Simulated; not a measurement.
SiP2

The calculation's input:

```
crystal:
  lattice:
    - [5.8566596384, 0.0, 0.0]
    - [0.0, 5.8566596384, 0.0]
    - [0.0, 0.0, 5.8566596384]
  atoms:
    - { symbol: Si, position: [0.0, 0.0, 0.0] }
    - { symbol: Si, position: [0.5, 0.5, 0.0] }
    - { symbol: Si, position: [0.5, 0.0, 0.5] }
    - { symbol: Si, position: [0.0, 0.5, 0.5] }
    - { symbol: P, position: [0.6083847887, 0.8916152113, 0.1083847887] }
    - { symbol: P, position: [0.3916152113, 0.1083847887, 0.8916152113] }
    - { symbol: P, position: [0.8916152113, 0.1083847887, 0.6083847887] }
    - { symbol: P, position: [0.1083847887, 0.8916152113, 0.3916152113] }
    - { symbol: P, position: [0.1083847887, 0.6083847887, 0.8916152113] }
    - { symbol: P, position: [0.8916152113, 0.3916152113, 0.1083847887] }
    - { symbol: P, position: [0.6083847887, 0.6083847887, 0.6083847887] }
    - { symbol: P, position: [0.3916152113, 0.3916152113, 0.3916152113] }
basis:
  ecutwfc: 420
kpoints:
  mp_grid: { grid: [6, 6, 6] }
hamiltonian:
  xc: pbe
scf:
  occupations: { method: gaussian, width: 0.1 }
output:
  forces: true
  stress: true
  eigenvalues: true
  write_density: true
  write_potential: true
  elf: true
  volumetric_format: npy
relax:
  adjacent_minimum: "off"
  f_tol: 0.01
  max_steps: 30
```

Command:

```sh
dft run input.yaml --threads 1 --pin off --max-ram 2560MiB --backend cpu --events-out ev --progress --plain --runs-dir out
```

Below, planes, directions and counts refer to the conventional cell (a = 5.86 Å, b = 5.86 Å, c = 5.86 Å, α = 90.00°, β = 90.00°, γ = 90.00°).

The fields are those of the relaxed geometry.

Space group Pa-3; a generated structure, not necessarily the stable one; changed on purpose from its base cell (volume × 1.06, shape and atoms relaxed); computed pressure about −6 GPa in this cell.

Level of theory: DFT PBE, scalar-relativistic, plane waves, PAW.

Core electrons are frozen (PAW), and the valence fields are smoothed inside the atomic spheres.

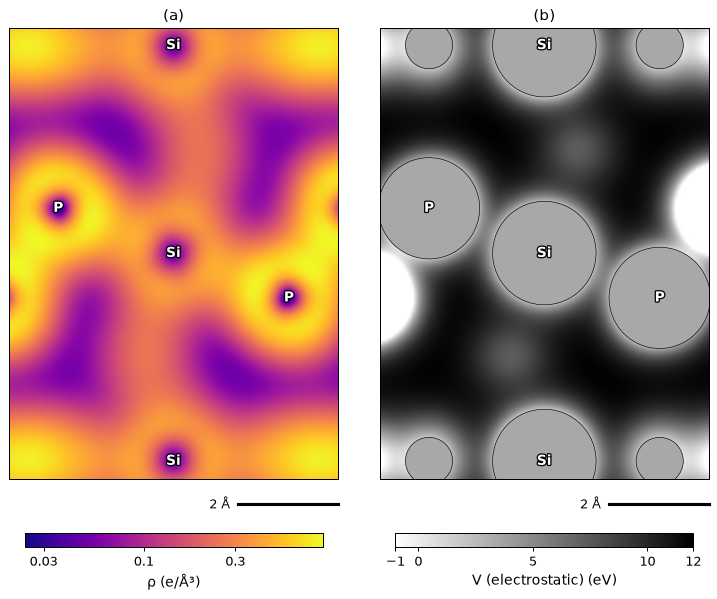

Figure 1. (a) valence charge density (pseudo); (b) electrostatic potential (local pseudopotential plus Hartree) felt by an electron on the (110) plane of the conventional cell. Grey discs cover the atomic cores in the potential map.

### Describe what can be read from this map.

The plane passes through Si and P nuclei.
Atoms just off the plane (P, 0.9 Å away) can leave unmarked features too.
Si–P (2.46 Å): ρ is about 0.5 e/Å³ halfway.
Between the atoms the lowest density in this plane is 0.05 e/Å³.
Outside the cores the potential energy rises away from the atoms and is highest about 2.0 Å from the nearest atoms; its zero is arbitrary.

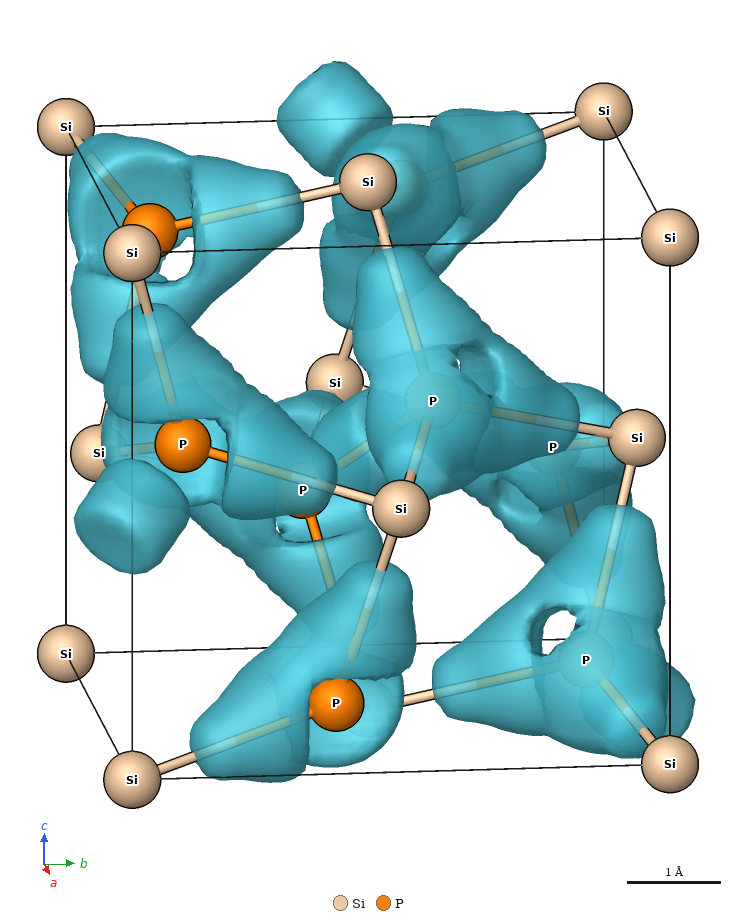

Figure 2. Isosurface of the electron localisation function at 0.75 (cyan), seen at an oblique angle. Core shells and regions of very low density are left out. Sticks mark near contacts.

### Identify the bonds, lone pairs and shells in this picture.

The ELF exceeds this value in four regions between bonded P–P atoms and eight regions on P in which the atom's valence shell and bonds are merged, counted in one cell of 12 atoms. Any copies at cell faces, edges or corners count once.


P–P (2.19 Å): the ELF peaks at about 0.90 between the atoms. Si–P (2.46 Å): the ELF peaks at about 0.95 between the atoms.

### Metal or insulator at this level of theory?

It is metallic or semimetallic at this level of theory: no gap opens.

Time and hardware: a run of the PBE relaxation behind this (12 atoms in its input) took 72 s (wall time) on one thread of Intel Xeon at 2.5 GHz (Skylake/Cascade Lake), with a peak memory of 0.5 GiB. The host was shared with other jobs. The program was a development build.
